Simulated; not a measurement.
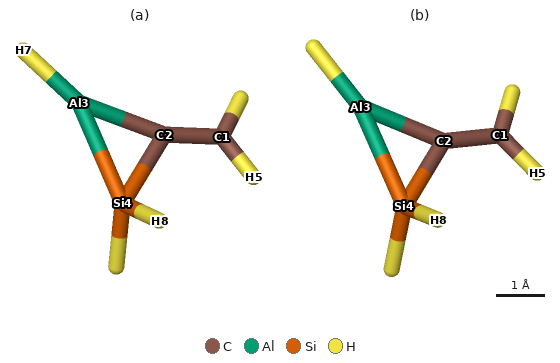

The structure of C$_{2}$H$_{5}$AlSi before (left) and after (right) a relaxation, at one scale.

The picture is a stick view, seen from a free direction.

The run was meant to prepare an end point of a later path (torsion) calculation, from a guessed geometry; whether the relaxed structure still is that end point isn't judged here.

Computed with an electronic-structure code, RKS PBE/def2-SVP.

Input
```yaml
crystal:
  periodic: [false, false, false]
  atoms:
    - { symbol: C, position_ang: [-0.83384, 1.25558, -0.84419] }
    - { symbol: C, position_ang: [0.06268, 0.36103, -0.45281] }
    - { symbol: Al, position_ang: [1.72811, -0.71898, -0.40079] }
    - { symbol: Si, position_ang: [-0.0976, -0.93818, 1.14029] }
    - { symbol: H, position_ang: [-1.78175, 1.39781, -0.33725] }
    - { symbol: H, position_ang: [-0.67987, 1.9061, -1.69561] }
    - { symbol: H, position_ang: [3.18621, -1.14746, -0.94673] }
    - { symbol: H, position_ang: [-1.27721, -1.83646, 1.0846] }
    - { symbol: H, position_ang: [-0.30674, -0.27945, 2.4525] }
basis:
  gaussian: { orbitals: def2-SVP }
hamiltonian:
  xc: pbe
relax:
  f_tol: 0.015
  max_steps: 40
```

Command:
```bash
dft run input.yaml --threads 1 --pin off --max-ram 2048MiB --backend cpu --events-out ev --progress --plain --runs-dir out
```

### Summarise the run.

After 5 geometry steps the energy has fallen by 0.229 eV. The largest force component goes from 1.9 to 0.014 eV/Å. The largest move after the best rigid fit is that of H7, 0.27 Å. Largest moves by element: H 0.27 Å, C 0.16 Å, Al 0.10 Å, Si 0.07 Å. Near-neighbour distances that change, for instance: C2–Si4 2.062 → 1.944 Å, C2–Al3 1.986 → 1.949 Å, Si4–H8 1.484 → 1.512 Å, C1–C2 1.326 → 1.352 Å. Among the angles between lasting bonds that change: Si4–Al3–H7 151.6° → 163.0°, C1–C2–Al3 160.4° → 150.0°, C2–Al3–H7 153.2° → 144.7°.

The PBE/def2-SVP relaxation behind this (9 atoms in its input) took 17 s (wall time) on one thread of Arm Neoverse V2. The host was shared, and the program was a development build.
